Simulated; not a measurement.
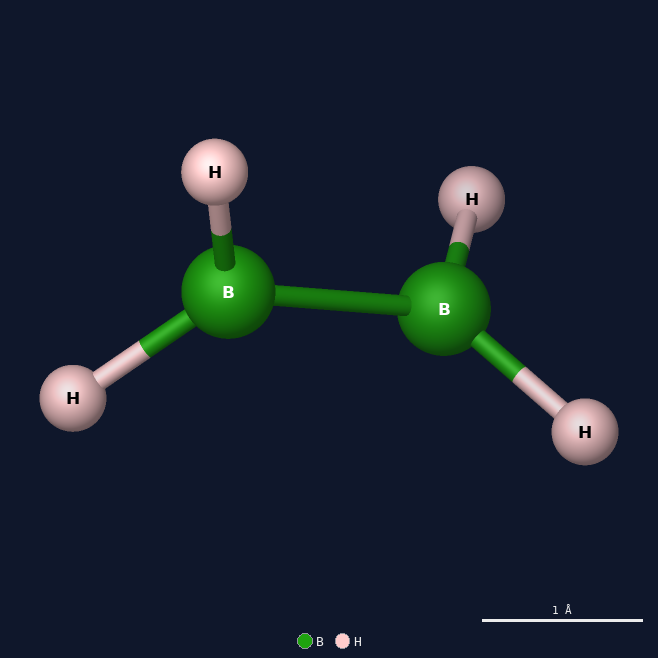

The picture shows the input geometry.

Input:

```yaml
crystal:
  periodic: [false, false, false]
  atoms:
    - {symbol: B, position_ang: [-0.227425, -0.785893, -0.087274]}
    - {symbol: B, position_ang: [0.240305, 0.764892, 0.072226]}
    - {symbol: H, position_ang: [-1.211725, -1.215887, 0.448992]}
    - {symbol: H, position_ang: [0.391983, -1.572923, -0.749495]}
    - {symbol: H, position_ang: [-0.128772, 1.624305, -0.680503]}
    - {symbol: H, position_ang: [0.977834, 1.121507, 0.949953]}
basis:
  gaussian: {orbitals: "6-31G*"}
magnetization: {spin_polarized: true, initial_magnetization: 0}
hamiltonian: {xc: {name: r2SCAN}}
md: {timestep: 2 fs, n_steps: 20, ensemble: nve, temperature: 300, initial_velocities: maxwell_boltzmann, seed: 281}
```

It was started with:

```sh
dft run in.yaml --threads 2 --pin off --events-out ev --progress --plain --max-ram 4352MiB
```

Result (its end):

```
mean field -1414.42719264 eV, -51.9792405963 hartree, gradient 1.2e-5 eV, S^2 0.000000; 0 other end points of the search recorded, 0 dependent functions left out
the calculation of the forces begins
reference -1414.42719893 eV, -51.9792408273 hartree; 7, 7 occupied and 31, 31 virtual orbitals, 466 factors
md step    19: t =    38.00 fs  T =   148.5 K  F+E_penalty+E_count = -1414.42719264 eV  E_kin = 0.076767 eV  conserved = -1414.35042561 eV  (28 SCF iters)
these checks for a lower state are left out or cut short: starts, cluster_reference, orbital_swaps, neighbouring_geometries, increment
466 factors; their error is unknown
mean field -1414.41775164 eV, -51.9788936461 hartree, gradient 1.3e-5 eV, S^2 0.000000; 0 other end points of the search recorded, 0 dependent functions left out
the calculation of the forces begins
reference -1414.41775796 eV, -51.9788938782 hartree; 7, 7 occupied and 31, 31 virtual orbitals, 466 factors
466 factors; their error is unknown
mean field -1414.41775164 eV, -51.9788936461 hartree, gradient 1.3e-5 eV, S^2 0.000000; 1 other end points of the search recorded, 0 dependent functions left out
the calculation of the forces begins
reference -1414.41775796 eV, -51.9788938782 hartree; 7, 7 occupied and 31, 31 virtual orbitals, 466 factors
md step    20: t =    40.00 fs  T =   139.7 K  F+E_penalty+E_count = -1414.41775164 eV  E_kin = 0.072220 eV  conserved = -1414.34553183 eV  (28 SCF iters)
Total energy: -1414.41775796 eV, -51.9788938782 hartree
Atom 0 at    -0.235451    -0.780663    -0.077143 Å, force    -0.055259    -0.965582    -0.482641 eV/Å
Atom 1 at     0.254878     0.776078     0.077105 Å, force    -0.388750    -0.043128    -0.191129 eV/Å
Atom 2 at    -1.184059    -1.350710     0.443851 Å, force     0.236074     0.490201    -0.083098 eV/Å
Atom 3 at     0.326975    -1.570832    -0.852742 Å, force    -0.075906     0.562619     0.494497 eV/Å
Atom 4 at    -0.103095     1.561572    -0.803369 Å, force     0.273744    -0.197045     0.618180 eV/Å
Atom 5 at     0.919293     1.140922     1.020239 Å, force     0.010097     0.152936    -0.355808 eV/Å
Dipole moment:     0.007028     0.004366     0.008664 e Å
```

The run converged.

The run behind this (6 atoms in its input) needed 21 s (wall time) on 2 threads of Arm Neoverse V1. The host was shared, so the time is rough. The program was a development build.
